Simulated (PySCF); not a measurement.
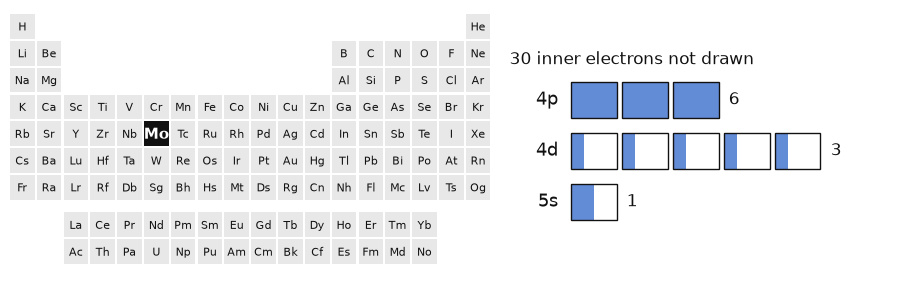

Left, the place of molybdenum in the periodic table; right, the outer shells of the nominal configuration: a box for each of the 2l + 1 orbitals, shaded by the share of the shell that is filled, with the electron count at the right.

Run report: Mo²⁺, atomic calculation

Mo²⁺, configuration 1s2 2s2 2p6 3s2 3p6 3d10 4s2 4p6 4d3 5s1, multiplicity 3. Computed at this level: unrestricted LDA, aug-cc-pVTZ-DK, spin-free X2C-1e, Gaussian nucleus (PySCF).

The input:
```python
from pyscf import gto, scf, dft, mp, cc
import basis_set_exchange as bse
mol = gto.M(atom="Mo 0 0 0", charge=2, spin=2, symmetry="D2h",
            basis=gto.basis.parse(bse.get_basis("aug-cc-pVTZ-DK", elements=["Mo"], fmt="nwchem")),
            nucmod="G")
mf = dft.UKS(mol, xc="LDA,VWN").sfx2c1e()
mf.irrep_nelec = {'Ag': (6, 7), 'B1g': (2, 1), 'B2g': (2, 1), 'B3g': (2, 1), 'B1u': (3, 3), 'B2u': (3, 3), 'B3u': (3, 3)}
mf.kernel()
```

The script is an equivalent of what the driver set up; the driver started from orbitals of its own, so the log can be shorter than this script's would be, and it computed the properties (radii, ⟨L²⟩, response) afterwards. It held the occupations shell by shell, which the script's counts by irreducible representation don't always enforce.

The program's output (extracts):
```
damping factor = 0
level_shift factor = 0
DIIS = <class 'pyscf.scf.diis.CDIIS'>
diis_start_cycle = 1
diis_space = 10
diis_damp = 0
SCF conv_tol = 1e-09
SCF conv_tol_grad = None
number electrons alpha = 21  beta = 19
XC functionals = LDA,VWN
    P. A. M. Dirac.,  Math. Proc. Cambridge Philos. Soc. 26, 376 (1930)
    F. Bloch.,  Z. Phys. 57, 545 (1929)
    S. H. Vosko, L. Wilk, and M. Nusair.,  Can. J. Phys. 58, 1200 (1980)
cycle= 1 E= -4042.42384143036  delta_E= -0.015  |g|= 0.0619  |ddm|= 0.871
cycle= 2 E= -4042.42410200774  delta_E= -0.000261  |g|= 0.02  |ddm|= 0.099
cycle= 3 E= -4042.42413395271  delta_E= -3.19e-05  |g|= 0.0032  |ddm|= 0.0386
cycle= 4 E= -4042.42413642889  delta_E= -2.48e-06  |g|= 9.34e-05  |ddm|= 0.0073
cycle= 5 E= -4042.42413643206  delta_E= -3.17e-09  |g|= 6.37e-06  |ddm|= 0.000194
cycle= 6 E= -4042.42413643208  delta_E= -1.36e-11  |g|= 1.46e-07  |ddm|= 9.11e-06
converged SCF energy = -4042.42413643208  <S^2> = 3.0002685  2S+1 = 3.6057002
```

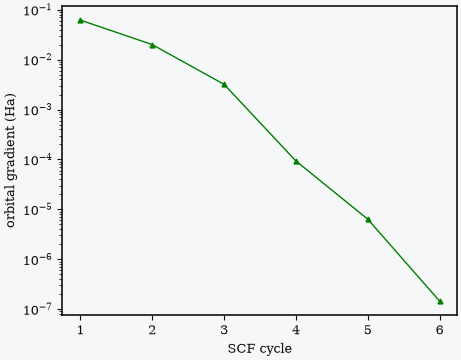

Convergence: orbital gradient against the SCF cycle. The residual falls at every step. It goes from 0.062 to 1.5×10⁻⁷ in 6 steps.

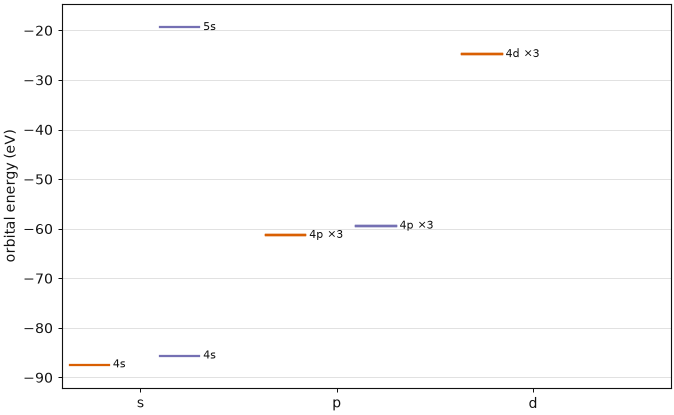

Orbital energies of the mean field, from the top down to −87.4 eV, by angular momentum, α spin at the left of each column and β at the right; ×n counts the orbitals under one label. Empty levels that the record names by l alone aren't drawn. The highest filled orbital is 5s β at −19.4 eV, the lowest empty one d α at −24.4 eV.

Summary:

```tsv
quantity	value
outcome	converged
total energy	−4042.4241 hartree
⟨S²⟩	3.000
⟨L²⟩	12.00
SCF iterations	6
hardware	1 CPU thread, shared host
CPU time	0.74 s (integrals apart)
```

Notes:

The driver held the occupations shell by shell, and empty d levels lie below the filled 5s. The script shown fixes the counts by irreducible representation only, so by itself it can fall to another configuration. This is not the ground configuration of the species. ⟨S²⟩ is 3.00 where a pure state of this multiplicity has 2.00, so the determinant is spin-contaminated.
